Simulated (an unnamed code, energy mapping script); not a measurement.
## EuO in the rock-salt structure: energy mapping under PBEsol+U (7.8 eV) (isotropic strain to volume × 1.03)

Aim: the exchange couplings of EuO in the rock-salt structure from the energies of a few collinear orders, and the ordering temperature that they give.

Program: the unnamed code. Level of theory: PBEsol with U = 7.8 eV on Eu f; plane waves, collinear spin, no spin–orbit coupling. Results are calculated unless marked as measured.

## 1. The structure

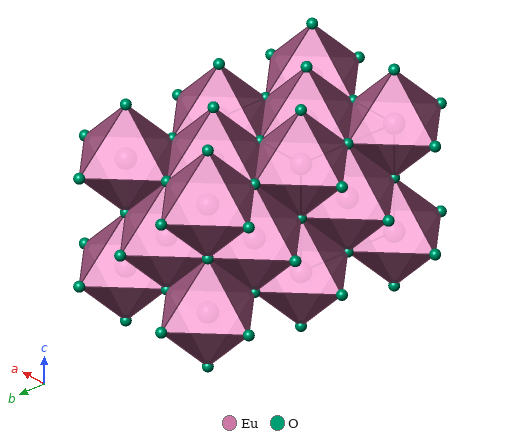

The starting structure, seen from a free direction (europium pink, oxygen teal). 1×2×1 cells are drawn. This picture shows the conventional cell, with its axes. Some periodic images of atoms are drawn too.

Structure file:

```cif
data_structure
_symmetry_space_group_name_H-M 'P 1'
_symmetry_Int_Tables_number 1
_cell_length_a 3.7027
_cell_length_b 3.7027
_cell_length_c 3.7027
_cell_angle_alpha 60.000
_cell_angle_beta 60.000
_cell_angle_gamma 60.000
_cell_volume 35.90
loop_
_atom_site_label
_atom_site_type_symbol
_atom_site_fract_x
_atom_site_fract_y
_atom_site_fract_z
_atom_site_occupancy
Eu1 Eu 0.00000 0.00000 0.00000 1
O2 O 0.50000 0.50000 0.50000 1
```

This cell was built for the study (rocksalt prototype, lattice guessed from radii), not taken from an experiment; the compound need not form in this structure.

The parent cell was relaxed beforehand in the unnamed code under PBE with U = 6.9 eV on Eu f, from parallel moments.

This cell differs from the relaxed one by: isotropic strain to volume × 1.03. Atoms follow the cell and are not relaxed.

The U corrects the self-interaction that lets semilocal functionals spread d and f electrons too far. Its value here is typed, not computed.

## 2. Parallel start in cell A (4 atoms)

The parallel order is the zero of energy for this cell and mesh.

Contents of input.yaml:

```yaml
crystal:
  lattice:
    - [0.0, -2.6182305774, -2.6182305774]
    - [0.0, 2.6182305774, -2.6182305774]
    - [5.2364611548, 0.0, 0.0]
  atoms:
    - { symbol: Eu, position: [0.5, 0.5, 0.5], spin: 7.0 }
    - { symbol: Eu, position: [0.0, 0.0, 0.0], spin: 7.0 }
    - { symbol: O, position: [0.5, 0.5, 0.0] }
    - { symbol: O, position: [0.0, 0.0, 0.5] }
magnetization:
  spin_polarized: true
kpoints:
  mp_grid: { grid: [7, 7, 5] }
hamiltonian:
  xc: pbesol
  hubbard: { sites: [{ species: Eu, l: f, u_eff: 7.8 }] }
scf:
  occupations: { method: fermi_dirac, width: 0.04 }
output:
  eigenvalues: true
```

Command:

```bash
$ dft run input.yaml --threads 1 --pin off --max-ram 3072MiB --backend cpu --events-out ev --progress --plain --runs-dir out
```

Numbers of over 12 decimals in the logs are rounded to 6 here.

Output:

```text
Eu: projections on atomic orbitals take those of the free atom [Kr 4d10] 4f7 5s2 5p6 5d0 6s2, of charge +0.00 (hamiltonian.pseudopotentials.projection_atoms); the dataset's partial waves leave at most 1.0e-3 of an orbital's norm unspanned inside its sphere
O: projections on atomic orbitals take those of the free atom [He] 2s2 2p4, of charge +0.00 (hamiltonian.pseudopotentials.projection_atoms); the dataset's partial waves leave at most 1.9e-8 of an orbital's norm unspanned inside its sphere
Engine: dft, aarch64-unknown-linux-gnu
Pseudopotentials: kind: paw
Pseudopotential: Eu, paw, valence charge 17, recommended cutoff 420 eV (normal), Eu.paw
Pseudopotential: O, paw, valence charge 6, recommended cutoff 420 eV (normal), O.paw
Functional definition: PBEsol
  exchange = pbesol_x
  correlation = pbesol_c
Crystal: 4 atoms, lattice volume = 71.793 Å³
Basis set: ecut = 420 eV, 1417 PW (Γ)
Bands: 39, of which v1, the nominal top of the filled ones, is band 23 counted from 1 (22 counted from 0)
Symmetry: 32 space group operations
Space group: Fm-3m (ITA 225), of the structure as read, at distance tolerance 4.2e-5 Å
Magnetic group: BNS 225.116 (UNI 1618), of the structure as read, at distance tolerance 4.2e-5 Å
k-points: 30 of 245
Non-local potential: Eu, projectors of the file, l = 0: 3, l = 1: 2, l = 2: 2, l = 3: 3
Non-local potential: O, projectors of the file, l = 0: 2, l = 1: 2, l = 2: 1
PAW form: soft (Blöchl's): semilocal exchange-correlation on the pseudo side does not see the compensation charge
PAW frozen core: Eu, regenerated for the run's functional, and the local potential with it (the file was generated under x = pbe(κ = 0.804, μ = 0.219515), c = pbe(β = 0.066725))
PAW frozen core: O, regenerated for the run's functional, and the local potential with it (the file was generated under x = pbe(κ = 0.804, μ = 0.219515), c = pbe(β = 0.066725))
PAW one-centre angular grid: Eu, 590 points (default); XC on 64 Gauss nodes
PAW one-centre angular grid: O, 110 points (default); XC on 64 Gauss nodes
Initial density: superposition of atomic densities (chi_scale 0.1, normalization cell)
Initial wavefunctions: pseudopotential atomic-orbital guess
Functional: x = pbesol(κ = 0.804, μ = 0.123457), c = pbesol(β = 0.046)
SCF iter   1: F=—  HF=-18453.761388 eV  |F-HF|=—  |Δ(HF+E_count)|=         —  Δρ=8.23e-2 (↑8.23e-2 ↓6.58e-2)  dr2=1.22e1  dr2_m=1.06e0  M=14.000 μB ∫|m|=14.135 μB  β_m=0.30  ethr=3.10e-3  ⟨swp⟩=5.4  Hψ=8836  notcnv=0  defer=9
preconditioner: auto → Resta (q_TF=auto, 2.533 Å⁻¹)  ε∞=4.1  [insulator: Δε(μ)=0.234 eV  Ē_g=16.201 eV  σ=0.040 eV  W_gap=0.52  n_scr=20 (ndim 8)  ℏωp=28.4 eV  f_vac=0.000  D(μ)=0.16/eV (n_scr^D=0)  ε∞_Penn≈4.1]
spin=Collinear: Resta preconditioning applied to the charge; magnetization (m = ρ↑ − ρ↓) channel mixes plain (no charge-response kernel on spin).
SCF iter   2: F=—  HF=-18453.253613 eV  |F-HF|=—  |Δ(HF+E_count)|=   5.08e-1  Δρ=4.49e-2 (↑4.49e-2 ↓3.18e-2)  dr2=2.32e0  dr2_m=4.76e-1  M=14.000 μB ∫|m|=14.233 μB  β_m=0.40  ethr=3.10e-3  ⟨swp⟩=3.1  Hψ=5439  notcnv=0
SCF iter   3: F=—  HF=-18454.957121 eV  |F-HF|=—  |Δ(HF+E_count)|=    1.70e0  Δρ=2.30e-2 (↑2.30e-2 ↓1.46e-2)  dr2=5.08e-1  dr2_m=1.02e-1  M=14.000 μB ∫|m|=14.300 μB  β_m=0.68  ethr=3.10e-3  ⟨swp⟩=3.3  Hψ=5426  notcnv=0
SCF iter   4: F=—  HF=-18455.706400 eV  |F-HF|=—  |Δ(HF+E_count)|=   7.49e-1  Δρ=3.25e-3 (↑3.25e-3 ↓2.59e-3)  dr2=1.99e-2  dr2_m=1.41e-3  M=14.000 μB ∫|m|=14.365 μB  β_m=0.64  ethr=1.10e-3  ⟨swp⟩=3.3  Hψ=5316  notcnv=0
SCF iter   5: F=—  HF=-18455.735626 eV  |F-HF|=—  |Δ(HF+E_count)|=   2.92e-2  Δρ=4.03e-3 (↑4.03e-3 ↓1.89e-3)  dr2=1.27e-2  dr2_m=2.63e-3  M=14.000 μB ∫|m|=14.367 μB  β_m=0.67  ethr=4.33e-5  ⟨swp⟩=3.7  Hψ=5651  notcnv=0  defer=2
SCF iter   6: F=—  HF=-18455.745768 eV  |F-HF|=—  |Δ(HF+E_count)|=   1.01e-2  Δρ=1.41e-3 (↑1.41e-3 ↓8.84e-4)  dr2=2.15e-3  dr2_m=3.16e-4  M=14.000 μB ∫|m|=14.376 μB  β_m=0.84  ethr=2.76e-5  ⟨swp⟩=3.0  Hψ=4538  notcnv=0
SCF iter   7: F=—  HF=-18455.750555 eV  |F-HF|=—  |Δ(HF+E_count)|=   4.79e-3  Δρ=7.77e-4 (↑7.77e-4 ↓3.01e-4)  dr2=3.92e-4  dr2_m=1.18e-4  M=14.000 μB ∫|m|=14.389 μB  β_m=0.92  ethr=4.67e-6  ⟨swp⟩=2.8  Hψ=4379  notcnv=0
SCF iter   8: F=—  HF=-18455.751071 eV  |F-HF|=—  |Δ(HF+E_count)|=   5.16e-4  Δρ=9.37e-5 (↑9.37e-5 ↓6.41e-5)  dr2=2.91e-6  dr2_m=3.42e-6  M=14.000 μB ∫|m|=14.397 μB  β_m=0.96  ethr=8.53e-7  ⟨swp⟩=2.4  Hψ=4334  notcnv=0
SCF iter   9: F=—  HF=-18450.925663 eV  |F-HF|=—  |Δ(HF+E_count)|=         —  Δρ=7.42e-2 (↑7.42e-2 ↓6.60e-3)  dr2=3.11e0  dr2_m=9.63e-1  M=13.243 μB ∫|m|=13.488 μB  β_m=0.96  ethr=6.33e-9  ⟨swp⟩=2.6  Hψ=4152  notcnv=0
Mixer restart at iter 9: flushing history
SCF iter  10: F=—  HF=-18453.072449 eV  |F-HF|=—  |Δ(HF+E_count)|=    2.15e0  Δρ=1.68e-2 (↑1.68e-2 ↓9.97e-3)  dr2=2.71e-1  dr2_m=2.57e-2  M=13.095 μB ∫|m|=13.360 μB  β_m=0.84  ethr=6.33e-9  ⟨swp⟩=9.3  Hψ=16681  notcnv=1
SCF iter  11: F=—  HF=-18451.583107 eV  |F-HF|=—  |Δ(HF+E_count)|=    1.49e0  Δρ=3.63e-2 (↑3.63e-2 ↓5.45e-3)  dr2=1.00e0  dr2_m=1.92e-1  M=12.911 μB ∫|m|=13.104 μB  β_m=0.86  ethr=6.33e-9  ⟨swp⟩=7.1  Hψ=14246  notcnv=0
SCF iter  12: F=—  HF=-18451.422042 eV  |F-HF|=—  |Δ(HF+E_count)|=   1.61e-1  Δρ=2.17e-2 (↑2.17e-2 ↓1.07e-2)  dr2=4.24e-1  dr2_m=6.90e-2  M=12.749 μB ∫|m|=12.939 μB  β_m=0.61  ethr=6.33e-9  ⟨swp⟩=6.7  Hψ=13968  notcnv=0  defer=1
SCF iter  13: F=—  HF=-18451.297715 eV  |F-HF|=—  |Δ(HF+E_count)|=   1.24e-1  Δρ=2.05e-3 (↑1.83e-3 ↓2.05e-3)  dr2=9.11e-3  dr2_m=3.52e-4  M=12.760 μB ∫|m|=12.931 μB  β_m=0.80  ethr=6.33e-9  ⟨swp⟩=6.2  Hψ=12121  notcnv=0
SCF iter  14: F=—  HF=-18451.769122 eV  |F-HF|=—  |Δ(HF+E_count)|=   4.71e-1  Δρ=1.22e-2 (↑1.22e-2 ↓1.05e-3)  dr2=7.66e-2  dr2_m=2.61e-2  M=12.946 μB ∫|m|=13.156 μB  β_m=0.55  ethr=6.33e-9  ⟨swp⟩=5.0  Hψ=9047  notcnv=0  recentre
SCF iter  15: F=—  HF=-18451.991031 eV  |F-HF|=—  |Δ(HF+E_count)|=   2.22e-1  Δρ=6.23e-3 (↑6.23e-3 ↓8.02e-4)  dr2=1.88e-2  dr2_m=6.96e-3  M=13.016 μB ∫|m|=13.238 μB  β_m=0.75  ethr=6.33e-9  ⟨swp⟩=5.5  Hψ=10490  notcnv=0
SCF iter  16: F=—  HF=-18452.261188 eV  |F-HF|=—  |Δ(HF+E_count)|=   2.70e-1  Δρ=3.75e-3 (↑3.75e-3 ↓5.14e-4)  dr2=7.74e-3  dr2_m=2.49e-3  M=13.082 μB ∫|m|=13.329 μB  β_m=0.70  ethr=6.33e-9  ⟨swp⟩=5.8  Hψ=11259  notcnv=0
Error: SIGTERM received: cancelled by the caller after 16 completed SCF iterations
```

Run time: 64 s. Hardware: 1 thread of Arm Neoverse V2, shared host; peak memory 0.4 GiB.

The column dr2 measures how far the density is from self-consistency, as an energy; F and HF (Harris–Foulkes) agree once it is small.

The run was stopped unfinished when the time set aside for it ran out, so what it printed is not taken as a result.

## 3. Order 2: parallel, cell B of 4 atoms

The parallel order again, as the reference for this cell.

input.yaml, the sections that differ from step 2:

```yaml
crystal:
  lattice:
    - [0.0, -2.6182305774, -2.6182305774]
    - [-2.6182305774, 0.0, -2.6182305774]
    - [2.6182305774, 2.6182305774, -5.2364611548]
  atoms:
    - { symbol: Eu, position: [0.5, 0.5, 0.5], spin: 7.0 }
    - { symbol: Eu, position: [0.0, 0.0, 0.0], spin: 7.0 }
    - { symbol: O, position: [0.75, 0.75, 0.75] }
    - { symbol: O, position: [0.25, 0.25, 0.25] }
kpoints:
  mp_grid: { grid: [8, 8, 8] }
# magnetization, hamiltonian, scf, output: as in step 2
```

Output:

```text
Eu: projections on atomic orbitals take those of the free atom [Kr 4d10] 4f7 5s2 5p6 5d0 6s2, of charge +0.00 (hamiltonian.pseudopotentials.projection_atoms); the dataset's partial waves leave at most 1.0e-3 of an orbital's norm unspanned inside its sphere
O: projections on atomic orbitals take those of the free atom [He] 2s2 2p4, of charge +0.00 (hamiltonian.pseudopotentials.projection_atoms); the dataset's partial waves leave at most 1.9e-8 of an orbital's norm unspanned inside its sphere
[... 7 set-up lines as in the run before ...]
Crystal: 4 atoms, lattice volume = 71.793 Å³
Basis set: ecut = 420 eV, 1425 PW (Γ)
Bands: 39, of which v1, the nominal top of the filled ones, is band 23 counted from 1 (22 counted from 0)
Symmetry: 24 space group operations
[... 1 set-up line as in the run before ...]
Magnetic group: BNS 225.116 (UNI 1618), of the structure as read, at distance tolerance 4.2e-5 Å
k-points: 65 of 512
[... 10 set-up lines as in the run before ...]
SCF iter   1: F=—  HF=-18453.926636 eV  |F-HF|=—  |Δ(HF+E_count)|=         —  Δρ=8.22e-2 (↑8.22e-2 ↓6.56e-2)  dr2=1.21e1  dr2_m=1.05e0  M=14.000 μB ∫|m|=14.135 μB  β_m=0.30  ethr=3.10e-3  ⟨swp⟩=5.6  Hψ=19188  notcnv=0  defer=21
preconditioner: auto → Kerker (q_TF=auto, 2.533 Å⁻¹)  [metal: Δε(μ)=0.034 eV  Ē_g=16.207 eV  σ=0.040 eV  W_gap=0.20  n_scr=22 (ndim 8)  ℏωp=28.4 eV  f_vac=0.000  D(μ)=0.18/eV (n_scr^D=0)]
spin=Collinear: Kerker preconditioning applied to the charge; magnetization (m = ρ↑ − ρ↓) channel mixes plain (no charge-response kernel on spin).
SCF iter   2: F=—  HF=-18453.553484 eV  |F-HF|=—  |Δ(HF+E_count)|=   3.73e-1  Δρ=4.81e-2 (↑4.81e-2 ↓3.57e-2)  dr2=3.47e0  dr2_m=4.81e-1  M=14.000 μB ∫|m|=14.214 μB  β_m=0.45  ethr=3.10e-3  ⟨swp⟩=3.0  Hψ=11402  notcnv=0
preconditioner: auto → Resta (q_TF=auto, 2.533 Å⁻¹)  ε∞=4.2  [insulator: Δε(μ)=2.544 eV  Ē_g=15.857 eV  σ=0.040 eV  W_gap=0.86  n_scr=22 (ndim 8)  ℏωp=28.4 eV  f_vac=0.000  D(μ)=0.02/eV (n_scr^D=0)  ε∞_Penn≈4.2]
spin=Collinear: Resta preconditioning applied to the charge; magnetization (m = ρ↑ − ρ↓) channel mixes plain (no charge-response kernel on spin).
SCF iter   3: F=—  HF=-18455.276797 eV  |F-HF|=—  |Δ(HF+E_count)|=    1.72e0  Δρ=2.06e-2 (↑2.06e-2 ↓1.37e-2)  dr2=5.29e-1  dr2_m=6.33e-2  M=14.000 μB ∫|m|=14.301 μB  β_m=0.72  ethr=3.10e-3  ⟨swp⟩=3.4  Hψ=13214  notcnv=0  defer=3
SCF iter   4: F=—  HF=-18455.691975 eV  |F-HF|=—  |Δ(HF+E_count)|=   4.15e-1  Δρ=2.63e-3 (↑2.63e-3 ↓2.52e-3)  dr2=1.35e-2  dr2_m=1.43e-3  M=14.000 μB ∫|m|=14.359 μB  β_m=0.73  ethr=1.15e-3  ⟨swp⟩=3.6  Hψ=12141  notcnv=0  defer=2
SCF iter   5: F=—  HF=-18455.739597 eV  |F-HF|=—  |Δ(HF+E_count)|=   4.76e-2  Δρ=3.95e-3 (↑3.95e-3 ↓1.46e-3)  dr2=1.17e-2  dr2_m=2.39e-3  M=14.000 μB ∫|m|=14.366 μB  β_m=0.87  ethr=2.93e-5  ⟨swp⟩=3.5  Hψ=10406  notcnv=0  defer=4
SCF iter   6: F=—  HF=-18455.750295 eV  |F-HF|=—  |Δ(HF+E_count)|=   1.07e-2  Δρ=1.59e-3 (↑1.59e-3 ↓8.90e-4)  dr2=2.90e-3  dr2_m=1.76e-4  M=14.000 μB ∫|m|=14.382 μB  β_m=0.82  ethr=2.55e-5  ⟨swp⟩=3.0  Hψ=11431  notcnv=0  defer=1
SCF iter   7: F=—  HF=-18455.751147 eV  |F-HF|=—  |Δ(HF+E_count)|=   8.52e-4  Δρ=5.07e-4 (↑5.07e-4 ↓2.99e-4)  dr2=2.29e-4  dr2_m=2.91e-5  M=14.000 μB ∫|m|=14.390 μB  β_m=0.91  ethr=6.31e-6  ⟨swp⟩=2.0  Hψ=8447  notcnv=0
SCF iter   8: F=—  HF=-18455.751486 eV  |F-HF|=—  |Δ(HF+E_count)|=   3.38e-4  Δρ=2.01e-4 (↑2.01e-4 ↓8.61e-5)  dr2=3.07e-5  dr2_m=5.99e-6  M=14.000 μB ∫|m|=14.397 μB  β_m=0.95  ethr=4.97e-7  ⟨swp⟩=2.0  Hψ=6615  notcnv=0
SCF iter   9: F=—  HF=-18450.965890 eV  |F-HF|=—  |Δ(HF+E_count)|=         —  Δρ=7.37e-2 (↑7.37e-2 ↓6.13e-3)  dr2=3.09e0  dr2_m=9.40e-1  M=13.299 μB ∫|m|=13.540 μB  β_m=0.95  ethr=6.68e-8  ⟨swp⟩=2.5  Hψ=7419  notcnv=0
Mixer restart at iter 9: flushing history
SCF iter  10: F=—  HF=-18453.024827 eV  |F-HF|=—  |Δ(HF+E_count)|=    2.06e0  Δρ=1.57e-2 (↑1.57e-2 ↓9.83e-3)  dr2=2.50e-1  dr2_m=2.00e-2  M=13.163 μB ∫|m|=13.424 μB  β_m=0.84  ethr=6.68e-8  ⟨swp⟩=7.9  Hψ=32078  notcnv=0
Error: SIGTERM received: cancelled by the caller after 10 completed SCF iterations
```

Elapsed: 64 s, on 1 thread; peak memory 0.56 GiB.

The run was stopped unfinished when the time set aside for it ran out, so what it printed is not taken as a result.

## 4. Parallel start in cell C (6 atoms)

The parallel order again, as the reference for this cell.

input.yaml, the sections that differ from step 3:

```yaml
crystal:
  lattice:
    - [0.0, 2.6182305774, 2.6182305774]
    - [0.0, 2.6182305774, -2.6182305774]
    - [-7.8546917322, -2.6182305774, 0.0]
  atoms:
    - { symbol: Eu, position: [0.0, 0.0, 0.0], spin: 7.0 }
    - { symbol: Eu, position: [0.333333333, 0.333333333, 0.666666667], spin: 7.0 }
    - { symbol: Eu, position: [0.666666667, 0.666666667, 0.333333333], spin: 7.0 }
    - { symbol: O, position: [0.833333333, 0.833333333, 0.666666667] }
    - { symbol: O, position: [0.166666667, 0.166666667, 0.333333333] }
    - { symbol: O, position: [0.5, 0.5, 0.0] }
kpoints:
  mp_grid: { grid: [7, 7, 7] }
# magnetization, hamiltonian, scf, output: as in step 3
```

Output:

```text
Eu: projections on atomic orbitals take those of the free atom [Kr 4d10] 4f7 5s2 5p6 5d0 6s2, of charge +0.00 (hamiltonian.pseudopotentials.projection_atoms); the dataset's partial waves leave at most 1.0e-3 of an orbital's norm unspanned inside its sphere
O: projections on atomic orbitals take those of the free atom [He] 2s2 2p4, of charge +0.00 (hamiltonian.pseudopotentials.projection_atoms); the dataset's partial waves leave at most 1.9e-8 of an orbital's norm unspanned inside its sphere
[... 2 set-up lines as in the run before ...]
[...]
SCF iter   5: F=—  HF=-27683.607598 eV  |F-HF|=—  |Δ(HF+E_count)|=   7.81e-2  Δρ=4.17e-3 (↑4.17e-3 ↓1.53e-3)  dr2=1.95e-2  dr2_m=4.01e-3  M=21.000 μB ∫|m|=21.546 μB  β_m=0.86  ethr=3.09e-5  ⟨swp⟩=4.2  Hψ=10747  notcnv=0  defer=9
SCF iter   6: F=—  HF=-27683.623096 eV  |F-HF|=—  |Δ(HF+E_count)|=   1.55e-2  Δρ=1.43e-3 (↑1.43e-3 ↓8.56e-4)  dr2=3.60e-3  dr2_m=1.86e-4  M=21.000 μB ∫|m|=21.569 μB  β_m=0.85  ethr=2.82e-5  ⟨swp⟩=3.4  Hψ=10355  notcnv=0  defer=1
SCF iter   7: F=—  HF=-27683.625963 eV  |F-HF|=—  |Δ(HF+E_count)|=   2.87e-3  Δρ=5.76e-4 (↑5.76e-4 ↓3.23e-4)  dr2=3.82e-4  dr2_m=6.94e-5  M=21.000 μB ∫|m|=21.583 μB  β_m=0.93  ethr=5.21e-6  ⟨swp⟩=2.4  Hψ=7987  notcnv=0  defer=1
```

It took 65 s on 1 thread; peak memory 0.68 GiB.

The run was stopped unfinished when the time set aside for it ran out, so what it printed is not taken as a result.

## 5. The fit

Each energy difference is a sum of couplings weighted by the pairs that the order reverses. A few near shells are fitted to the differences by least squares. Energies are those extrapolated to zero occupation width, not the free energies F.

No pair of orders in one cell converged with its signs kept, so no coupling can be fitted.

## 6. What came out

```json
{
  "couplings": "not obtained"
}
```

**Reading.** The runs did not converge or finish, so there are no energies to compare.

[Logs and program files are shortened in this print: banners, set-up blocks, solver, clock and traceback lines can be left out without a mark of their own.]

[Logs are printed without paths, hosts, clocks, repeated set-up lines and the standing remarks that a program may print on its own settings, such as how far it seeks lower states.]

[Hosts, paths, dates, database ids (printed as entryN), source tags and the programs' standing remarks are cut or masked in the printed files.]

[Where a cell is said to come from a database of computed structures, the database is the Materials Project.]
